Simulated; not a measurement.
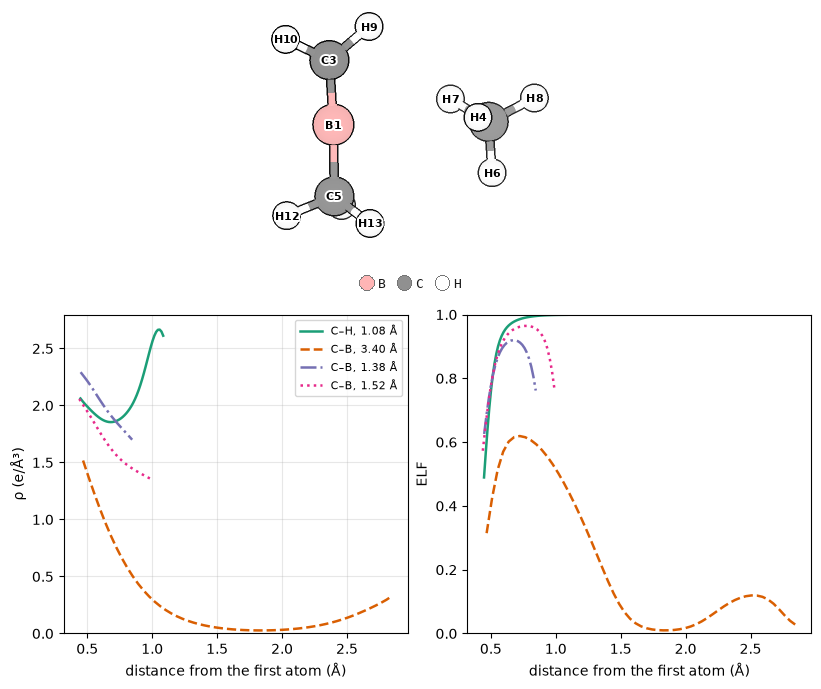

Figure 1: C2H5B···CH4. Total electron density and electron localisation function along straight lines between neighbouring atoms. The curves leave out the atomic cores. The structure is drawn too.

The product side of a reaction path; geometry: PBE0-D4/def2-TZVP.

The calculation used an electronic-structure code, RKS PBE0-D4/def2-TZVPP.

```
atom    x (Å)    y (Å)    z (Å)
   B  -1.0966  -0.3629  -0.5889
   C   1.5454   0.7399   1.2441
   C  -2.0850   0.0711   0.2721
   H   0.9593  -0.1159   1.5801
   C  -0.0595  -0.8697  -1.5838
   H   2.3307   0.4032   0.5678
   H   0.8972   1.4491   0.7292
   H   1.9962   1.2280   2.1078
   H  -1.8773   0.5908   1.2012
   H  -3.1379  -0.0888   0.0593
   H   0.5353  -0.0687  -2.0283
   H  -0.6133  -1.3510  -2.4005
   H   0.6057  -1.6252  -1.1599
```

### What can be read from the curves?

C–H (1.08 Å): ρ at the midpoint is about 1.9 e/Å³; the ELF climbs to about 1 towards the hydrogen, as it does in any bond to H: an ordinary covalent bond to hydrogen.
C2···B1 (3.40 Å): the density falls to about 0.03 e/Å³ on the way; the ELF dips to about 0 between them; a non-bonded, intermolecular contact.
C–B (1.38 Å): ρ is about 1.9 e/Å³ halfway; the ELF peaks at about 0.90 between the atoms; localised, covalent bonding.
C–B (1.52 Å): the density is about 1.5 e/Å³ at the midpoint; the ELF peaks at about 0.95 between the atoms, as expected for a covalent bond.

Time and hardware: a run of the PBE0-D4/def2-TZVPP calculation behind this (13 atoms in its input) took 2.2 s of wall time on 4 threads of Arm Neoverse V1. Launch command: `dft run in.yaml --threads 4 --pin off --events-out ev --progress --plain --max-ram 9574MiB`. The host was shared, and the program was a development build.
